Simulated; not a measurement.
**Single-point calculation of RuBrCl (part 1 of 2)**

RuBrCl (slab, 3 atoms in the cell), computed with DFT, HSE06 with spin-orbit coupling, plane waves, PAW (unnamed code).

The geometry comes from this level: r2SCAN. Figures and captions count atoms from 1; the log counts them from 0 in places.

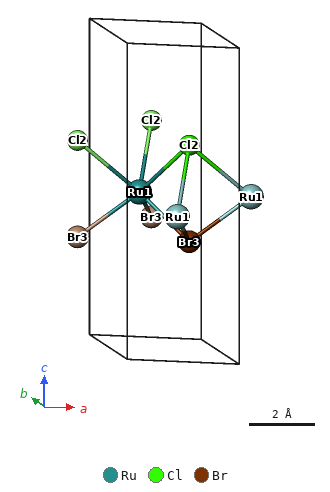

*The structure (ball-and-stick view of the cell of the calculation, with the vacuum cut short, seen slightly off an axis; neighbours outside the cell are drawn fainter; atoms are numbered from 1 in the order of the input).*

Near neighbours in the crystal (not all of them lie inside the picture): Ru has 3 Br at 2.40 Å and 3 Cl at 2.72 Å; Cl has 3 Ru at 2.72 Å; Br has 3 Ru at 2.40 Å.

**The input**
```yaml
crystal:
  lattice:
    - [3.5244030017, 0.0, 0.0]
    - [-1.7622015008, 3.0522225326, 0.0]
    - [0.0, 0.0, 30.4143633616]
  atoms:
    - { symbol: Ru, position: [0.3333333333, 0.6666666667, 0.2900895916] }
    - { symbol: Cl, position: [0.6666666667, 0.3333333333, 0.3493763187] }
    - { symbol: Br, position: [0.6666666667, 0.3333333333, 0.2482725467] }
  periodic: [true, true, false]
kpoints:
  mp_grid: { grid: [6, 6, 1] }
  band_path:
    path:
      - [0.0, 0.0, 0.0]
      - [0.5, 0.0, 0.0]
      - [0.3333333333, 0.3333333333, 0.0]
      - [-0.135417, 0.270833, 0.0]
    npoints: 1
hamiltonian:
  xc: hse06
scf:
  occupations: { method: fixed }
  n_extra_bands: 8
magnetization:
  noncollinear: true
  spin_orbit: true
output:
  eigenvalues: true
  write_density: true
  write_potential: true
  elf: true
  volumetric_format: npy
```

Machine: 4 threads of Arm Neoverse V1, 24 GiB of memory available, shared host.

Launched with:
```bash
dft run input.yaml --threads 4 --pin off --max-ram 5529MiB --backend cpu --events-out ev --progress --plain --runs-dir out
```

**Output**
```
scf.n_extra_bands = 8 over 30 filled bands (N_el = 30.0): the run solves 38 bands
Engine: dft, aarch64-unknown-linux-gnu
Pseudopotentials: kind: paw_fr
Pseudopotential: Ru, paw_fr, valence charge 16, recommended cutoff 420 eV (normal), Ru.paw#standard-fr
Pseudopotential: Cl, paw_fr, valence charge 7, recommended cutoff 420 eV (normal), Cl.paw#standard-fr
Pseudopotential: Br, paw_fr, valence charge 7, recommended cutoff 420 eV (normal), Br.paw#standard-fr
Functional definition: HSE06
  parameter a = 0.25
  parameter omega = 0.11/bohr
  exchange = pbe_x - a*pbe_x_sr(omega) + a*exact_x_sr(omega)
  correlation = pbe_c
davidson cushion auto → on  (no smearing: the cushion is to keep the highest requested band from converging to the state above it; pin scf.eigensolver.cushion to override)
non-collinear run that drives no moment, with spin-orbit: no starting moment large enough to seed its density (crystal.atoms[].spin), no starting occupations that ask for one, no magnetisation constraint and no magnetic field, so the semilocal B_xc is pinned to zero
Crystal: 3 atoms, lattice volume = 327.175 Å³
Basis set: ecut = 420 eV, 6347 PW (Γ)
Bands: 38, of which v1, the nominal top of the filled ones, is band 30 counted from 1 (29 counted from 0)
Symmetry: 6 space group operations + 6 with time reversal
Magnetic group: BNS 156.50 (UNI 1280), of the structure as read, at distance tolerance 6.9e-5 Å
k-points: 7 of 36 (time reversal used)
Projection manifold: j_resolved (fully-relativistic pseudo-atomic orbitals)
Non-local potential: Ru, projectors of the file, l = 0: 3, l = 1: 4, l = 2: 4, l = 3: 2
Non-local potential: Cl, projectors of the file, l = 0: 2, l = 1: 4, l = 2: 4
Non-local potential: Br, projectors of the file, l = 0: 2, l = 1: 4, l = 2: 4
PAW form: soft (Blöchl's): semilocal exchange-correlation on the pseudo side does not see the compensation charge
PAW frozen core: Ru, regenerated for the run's functional, and the local potential with it (the file was generated under x = pbe(κ = 0.804, μ = 0.2195149727645171), c = pbe(β = 0.06672455060314922))
PAW frozen core: Cl, regenerated for the run's functional, and the local potential with it (the file was generated under x = pbe(κ = 0.804, μ = 0.2195149727645171), c = pbe(β = 0.06672455060314922))
PAW frozen core: Br, regenerated for the run's functional, and the local potential with it (the file was generated under x = pbe(κ = 0.804, μ = 0.2195149727645171), c = pbe(β = 0.06672455060314922))
PAW one-centre angular grid: Ru, 590 points (default); XC on 96 Gauss nodes
PAW one-centre angular grid: Cl, 110 points (default); XC on 64 Gauss nodes
PAW one-centre angular grid: Br, 110 points (default); XC on 64 Gauss nodes
Initial density: superposition of atomic densities (neutral atoms: chi_scale 0, normalization atom)
Initial wavefunctions: pseudopotential atomic-orbital guess
Functional: x = pbe(κ = 0.804, μ = 0.2195149727645171), c = pbe(β = 0.06672455060314922), warm-up for x = pbe(κ = 0.804, μ = 0.2195149727645171) + 0.25 (exact − pbe) at short range (hse, ω = 0.20786987370883472 Å⁻¹), c = pbe(β = 0.06672455060314922); HSE06 as pw.x's `hse` composes it (authors' and Libxc's form: `xc: wpbeh`)
iter 1 solved again at ethr=1.23e-2 eV; its pass at ethr=1.00e-1 eV (dr2=3.70e0 eV) is discarded
SCF iter   1: F=—  HF=-9743.211050 eV  |F-HF|=—  |Δ(HF+E_count)|=         —  Δρ=2.86e-2  dr2=3.67e0  dr2_m=0.00e0 (ungated)  ethr=1.23e-2  |M|=0.00e0 ∫|m|=0.00e0 μB  |m|>n=0.0e0 m-floor=0.0e0 τ_xc=0.0e0  β_m=0.30  ⟨swp⟩=4.3  Hψ=1619  notcnv=0
preconditioner: auto → none  [insulator: Δε(μ)=0.426 eV  Ē_g=9.220 eV  n_scr=16 (ndim 8)  ℏωp=9.6 eV  f_vac=0.773]
SCF iter   2: F=—  HF=-9743.048792 eV  |F-HF|=—  |Δ(HF+E_count)|=   1.62e-1  Δρ=2.33e-2  dr2=7.21e0  dr2_m=0.00e0 (ungated)  ethr=1.22e-2  |M|=0.00e0 ∫|m|=0.00e0 μB  |m|>n=0.0e0 m-floor=0.0e0 τ_xc=0.0e0  β_m=0.19  ⟨swp⟩=4.4  Hψ=726  notcnv=0  defer=16
SCF iter   3: F=—  HF=-9742.578563 eV  |F-HF|=—  |Δ(HF+E_count)|=   4.70e-1  Δρ=1.77e-2  dr2=4.86e-1  dr2_m=0.00e0 (ungated)  ethr=1.22e-2  |M|=0.00e0 ∫|m|=0.00e0 μB  |m|>n=0.0e0 m-floor=0.0e0 τ_xc=0.0e0  β_m=0.14  ⟨swp⟩=3.4  Hψ=618  notcnv=0
SCF iter   4: F=—  HF=-9742.511931 eV  |F-HF|=—  |Δ(HF+E_count)|=   6.66e-2  Δρ=1.11e-2  dr2=1.68e-1  dr2_m=0.00e0 (ungated)  ethr=1.62e-3  |M|=0.00e0 ∫|m|=0.00e0 μB  |m|>n=0.0e0 m-floor=0.0e0 τ_xc=0.0e0  β_m=0.28  ⟨swp⟩=4.0  Hψ=638  notcnv=0  defer=6
SCF iter   5: F=—  HF=-9742.501558 eV  |F-HF|=—  |Δ(HF+E_count)|=   1.04e-2  Δρ=3.70e-3  dr2=9.36e-2  dr2_m=0.00e0 (ungated)  ethr=5.59e-4  |M|=0.00e0 ∫|m|=0.00e0 μB  |m|>n=0.0e0 m-floor=0.0e0 τ_xc=0.0e0  β_m=0.27  ⟨swp⟩=3.6  Hψ=616  notcnv=0  defer=4
SCF iter   6: F=—  HF=-9742.495087 eV  |F-HF|=—  |Δ(HF+E_count)|=   6.47e-3  Δρ=1.86e-3  dr2=2.28e-2  dr2_m=0.00e0 (ungated)  ethr=3.12e-4  |M|=0.00e0 ∫|m|=0.00e0 μB  |m|>n=0.0e0 m-floor=0.0e0 τ_xc=0.0e0  β_m=0.31  ⟨swp⟩=2.4  Hψ=594  notcnv=0  defer=4
SCF iter   7: F=—  HF=-9742.493853 eV  |F-HF|=—  |Δ(HF+E_count)|=   1.23e-3  Δρ=1.02e-3  dr2=1.36e-2  dr2_m=0.00e0 (ungated)  ethr=7.61e-5  |M|=0.00e0 ∫|m|=0.00e0 μB  |m|>n=0.0e0 m-floor=0.0e0 τ_xc=0.0e0  β_m=0.39  ⟨swp⟩=4.1  Hψ=724  notcnv=0  defer=2
SCF iter   8: F=—  HF=-9742.492347 eV  |F-HF|=—  |Δ(HF+E_count)|=   1.51e-3  Δρ=3.83e-4  dr2=1.67e-3  dr2_m=0.00e0 (ungated)  ethr=4.53e-5  |M|=0.00e0 ∫|m|=0.00e0 μB  |m|>n=0.0e0 m-floor=0.0e0 τ_xc=0.0e0  β_m=0.48  ⟨swp⟩=2.6  Hψ=595  notcnv=0
iter 9 solved again at ethr=5.60e-8 eV; its pass at ethr=5.58e-6 eV (dr2=1.68e-5 eV) is discarded
SCF iter   9: F=—  HF=-9742.492206 eV  |F-HF|=—  |Δ(HF+E_count)|=   1.41e-4  Δρ=7.27e-5  dr2=1.62e-5  dr2_m=0.00e0 (ungated)  ethr=5.60e-8  |M|=0.00e0 ∫|m|=0.00e0 μB  |m|>n=0.0e0 m-floor=0.0e0 τ_xc=0.0e0  β_m=0.51  ⟨swp⟩=4.6  Hψ=1543  notcnv=0
SCF iter  10: F=-9742.492197 eV  HF=-9742.492205 eV  |F-HF|=7.54e-6  |Δ(HF+E_count)|=   1.47e-6  Δρ=2.68e-5  dr2=8.20e-6  dr2_m=0.00e0 (ungated)  ethr=5.41e-8  |M|=0.00e0 ∫|m|=0.00e0 μB  |m|>n=0.0e0 m-floor=0.0e0 τ_xc=0.0e0  ⟨swp⟩=3.4  Hψ=721  notcnv=0
SCF 1 stopped early in 10 iterations: F = -9742.492197 eV  dr2 = 8.20e-6
  greatest PAW one-centre occupation: 0.998 electrons in one spin orbital (limit 2), on the Ru atom at site 0 (counted from 0), in its partial waves of l = 0
Projection manifold: j_resolved (fully-relativistic pseudo-atomic orbitals)
Initial density: handed on by an earlier stage of this run
Initial wavefunctions: those handed on with the density
Functional: x = pbe(κ = 0.804, μ = 0.2195149727645171) + 0.25 (exact − pbe) at short range (hse, ω = 0.20786987370883472 Å⁻¹), c = pbe(β = 0.06672455060314922); HSE06 as pw.x's `hse` composes it (authors' and Libxc's form: `xc: wpbeh`)
Exchange kernel: α = 0.2500, screened, ω = 0.2079 Å⁻¹, Wigner–Seitz truncation, v(0) = 1046.1198 eV·Å³, q-mesh 6×6×1, nearest image of the exchange supercell L = 21.15 Å, pair-density grid 18×18×135, without the augmentation charges, whose exchange is taken in its separable form by FFT convolution over the k-point mesh (sized by the pseudopotential files, 24×24×216 at the most)
Frozen-core exchange: fock
SCF iter   1: F=—  HF=-9743.229338 eV  |F-HF|=—  |Δ(HF+E_count)|=         —  Δρ=8.98e-3  dr2=8.89e-2  dr2_m=0.00e0 (ungated)  ethr=2.73e-7  |M|=0.00e0 ∫|m|=0.00e0 μB  |m|>n=0.0e0 m-floor=0.0e0 τ_xc=0.0e0  β_m=0.30  ⟨swp⟩=14.1  Hψ=1706  notcnv=0
preconditioner: auto → none  [insulator: Δε(μ)=1.248 eV  Ē_g=10.021 eV  n_scr=16 (ndim 8)  ℏωp=9.6 eV  f_vac=0.777]
SCF iter   2: F=—  HF=-9743.209292 eV  |F-HF|=—  |Δ(HF+E_count)|=   2.00e-2  Δρ=2.60e-3  dr2=5.70e-2  dr2_m=0.00e0 (ungated)  ethr=2.73e-7  |M|=0.00e0 ∫|m|=0.00e0 μB  |m|>n=0.0e0 m-floor=0.0e0 τ_xc=0.0e0  β_m=0.53  ⟨swp⟩=5.9  Hψ=1220  notcnv=0
Mixer restart at iter 2: flushing history
SCF iter   3: F=—  HF=-9743.341825 eV  |F-HF|=—  |Δ(HF+E_count)|=   1.33e-1  Δρ=3.44e-3  dr2=3.91e-2  dr2_m=0.00e0 (ungated)  ethr=2.73e-7  |M|=0.00e0 ∫|m|=0.00e0 μB  |m|>n=0.0e0 m-floor=0.0e0 τ_xc=0.0e0  β_m=0.53  ⟨swp⟩=7.0  Hψ=1372  notcnv=0  defer=12
SCF iter   4: F=—  HF=-9743.360091 eV  |F-HF|=—  |Δ(HF+E_count)|=   1.83e-2  Δρ=2.62e-3  dr2=6.38e-2  dr2_m=0.00e0 (ungated)  ethr=2.73e-7  |M|=0.00e0 ∫|m|=0.00e0 μB  |m|>n=0.0e0 m-floor=0.0e0 τ_xc=0.0e0  β_m=0.43  ⟨swp⟩=7.9  Hψ=1393  notcnv=0  defer=12
SCF iter   5: F=—  HF=-9743.353152 eV  |F-HF|=—  |Δ(HF+E_count)|=   6.94e-3  Δρ=2.11e-3  dr2=1.03e-2  dr2_m=0.00e0 (ungated)  ethr=2.73e-7  |M|=0.00e0 ∫|m|=0.00e0 μB  |m|>n=0.0e0 m-floor=0.0e0 τ_xc=0.0e0  β_m=0.44  ⟨swp⟩=7.0  Hψ=1271  notcnv=0  defer=14
SCF iter   6: F=—  HF=-9743.351334 eV  |F-HF|=—  |Δ(HF+E_count)|=   1.82e-3  Δρ=8.29e-4  dr2=1.45e-3  dr2_m=0.00e0 (ungated)  ethr=2.73e-7  |M|=0.00e0 ∫|m|=0.00e0 μB  |m|>n=0.0e0 m-floor=0.0e0 τ_xc=0.0e0  β_m=0.44  ⟨swp⟩=5.9  Hψ=1098  notcnv=0  defer=4
SCF iter   7: F=—  HF=-9743.351013 eV  |F-HF|=—  |Δ(HF+E_count)|=   3.21e-4  Δρ=4.18e-4  dr2=2.36e-4  dr2_m=0.00e0 (ungated)  ethr=2.73e-7  |M|=0.00e0 ∫|m|=0.00e0 μB  |m|>n=0.0e0 m-floor=0.0e0 τ_xc=0.0e0  β_m=0.43  ⟨swp⟩=4.6  Hψ=968  notcnv=0
SCF iter   8: F=-9743.350937 eV  HF=-9743.350964 eV  |F-HF|=2.75e-5  |Δ(HF+E_count)|=   4.90e-5  Δρ=1.89e-4  dr2=4.40e-5  dr2_m=0.00e0 (ungated)  ethr=2.73e-7  |M|=0.00e0 ∫|m|=0.00e0 μB  |m|>n=0.0e0 m-floor=0.0e0 τ_xc=0.0e0  ⟨swp⟩=3.6  Hψ=737  notcnv=0
SCF 2 stopped early in 8 iterations: F = -9743.350937 eV  dr2 = 4.40e-5
  greatest PAW one-centre occupation: 0.999 electrons in one spin orbital (limit 2), on the Ru atom at site 0 (counted from 0), in its partial waves of l = 0
hybrid outer 1: dexx = +2.187e-1 eV, tail = 5.36e-4 eV
Projection manifold: j_resolved (fully-relativistic pseudo-atomic orbitals)
Exchange kernel: α = 0.2500, screened, ω = 0.2079 Å⁻¹, Wigner–Seitz truncation, v(0) = 1046.1198 eV·Å³, q-mesh 6×6×1, nearest image of the exchange supercell L = 21.15 Å, pair-density grid 18×18×135, without the augmentation charges, whose exchange is taken in its separable form by FFT convolution over the k-point mesh (sized by the pseudopotential files, 24×24×216 at the most)
Frozen-core exchange: fock
```

The unnamed-code run behind this (3 atoms in its input) needed 9.1 min of wall time on 4 threads of Arm Neoverse V1. The machine was shared, and the unnamed code was a development build.
